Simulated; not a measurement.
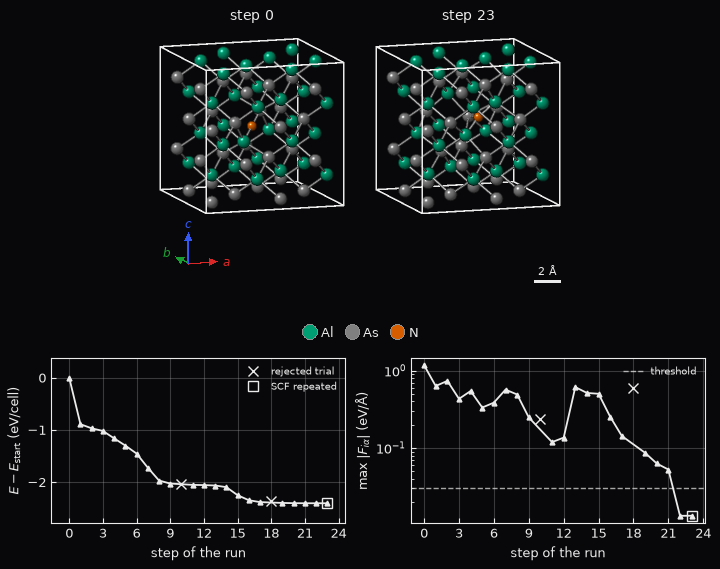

First and last geometry of a relaxation of a defect cell of composition Al32As32N, with the history of the run. A ball-and-stick model of the cell of the calculation (origin shifted), seen slightly off an axis.

The atoms of the start lie slightly off their symmetric places, so part of the fall in energy undoes that.

Theory: DFT, PBEsol, PAW, plane waves. Set-up: plane-wave cutoff 420 eV; k-point mesh 1 × 1 × 1; mesh shifted by (0.25, 0.25, 0.25); collinear spin; atoms relaxed in a fixed cell; force threshold 0.03 eV/Å; at most 80 steps.

**Read the history and describe the run.**

It converged. The atom that moves furthest is the N atom (1.10 Å along [2 −1 2]). By element the largest moves are N 1.10 Å, As 0.82 Å, Al 0.71 Å. The cell doesn't change. Among the contacts that change: Al–N 3.106 → 1.819 Å, Al–As 2.303 → 3.084 Å, Al–As 3.518 → 2.796 Å, Al–As 2.355 → 2.585 Å. New bonds form, among them: Al–N (3.11 → 1.82 Å). Among the angles between lasting bonds that change: Al–N–As 177.8° → 99.2°, As–Al–N 96.7° → 124.9°, As–Al–As 115.2° → 93.9°. The energy falls by 2.404 eV per cell of the calculation in 20 accepted moves (23 points after the start). The largest force component goes from 1.2 to 0.013 eV/Å. The line search rejected the trial steps at points 10, 18 of the run. 1 step only repeated the SCF at the same geometry.

```json
{"step": "0", "E − E(0), meV/atom": "0.00", "largest force component, eV/Å": "1.1750", "note": ""}
{"step": "1", "E − E(0), meV/atom": "-13.67", "largest force component, eV/Å": "0.6336", "note": ""}
{"step": "2", "E − E(0), meV/atom": "-14.89", "largest force component, eV/Å": "0.7385", "note": ""}
{"step": "3", "E − E(0), meV/atom": "-15.66", "largest force component, eV/Å": "0.4322", "note": ""}
{"step": "4", "E − E(0), meV/atom": "-17.84", "largest force component, eV/Å": "0.5463", "note": ""}
{"step": "5", "E − E(0), meV/atom": "-19.98", "largest force component, eV/Å": "0.3339", "note": ""}
{"step": "6", "E − E(0), meV/atom": "-22.33", "largest force component, eV/Å": "0.3863", "note": ""}
{"step": "7", "E − E(0), meV/atom": "-26.49", "largest force component, eV/Å": "0.5693", "note": ""}
{"step": "8", "E − E(0), meV/atom": "-30.28", "largest force component, eV/Å": "0.4917", "note": ""}
{"step": "9", "E − E(0), meV/atom": "-31.17", "largest force component, eV/Å": "0.2484", "note": ""}
{"step": "10", "E − E(0), meV/atom": "-31.15", "largest force component, eV/Å": "0.2381", "note": "rejected"}
{"step": "11", "E − E(0), meV/atom": "-31.56", "largest force component, eV/Å": "0.1192", "note": ""}
{"step": "12", "E − E(0), meV/atom": "-31.62", "largest force component, eV/Å": "0.1362", "note": ""}
{"step": "13", "E − E(0), meV/atom": "-31.74", "largest force component, eV/Å": "0.6135", "note": ""}
{"step": "14", "E − E(0), meV/atom": "-32.23", "largest force component, eV/Å": "0.5154", "note": ""}
{"step": "15", "E − E(0), meV/atom": "-34.59", "largest force component, eV/Å": "0.5028", "note": ""}
{"step": "16", "E − E(0), meV/atom": "-36.08", "largest force component, eV/Å": "0.2534", "note": ""}
{"step": "17", "E − E(0), meV/atom": "-36.64", "largest force component, eV/Å": "0.1431", "note": ""}
{"step": "18", "E − E(0), meV/atom": "-36.44", "largest force component, eV/Å": "0.5898", "note": "rejected"}
{"step": "19", "E − E(0), meV/atom": "-36.88", "largest force component, eV/Å": "0.0867", "note": ""}
{"step": "20", "E − E(0), meV/atom": "-36.95", "largest force component, eV/Å": "0.0631", "note": ""}
{"step": "21", "E − E(0), meV/atom": "-36.97", "largest force component, eV/Å": "0.0527", "note": ""}
{"step": "22", "E − E(0), meV/atom": "-36.98", "largest force component, eV/Å": "0.0133", "note": ""}
{"step": "23", "E − E(0), meV/atom": "-36.98", "largest force component, eV/Å": "0.0133", "note": "same geometry, SCF repeated"}
```

Run time: the run behind this (65 atoms in its input, 3 SCF iterations) took 88 s of wall time on one NVIDIA H100 GPU, with 4 threads of AMD EPYC 7R13. The command was `dft run in.yaml --threads 4 --pin off --max-ram 61750MiB --runs-dir r --events-out ev --progress --plain --backend cuda --devices 0, --max-vram 37GiB`. The host was shared, and the program was a development build.
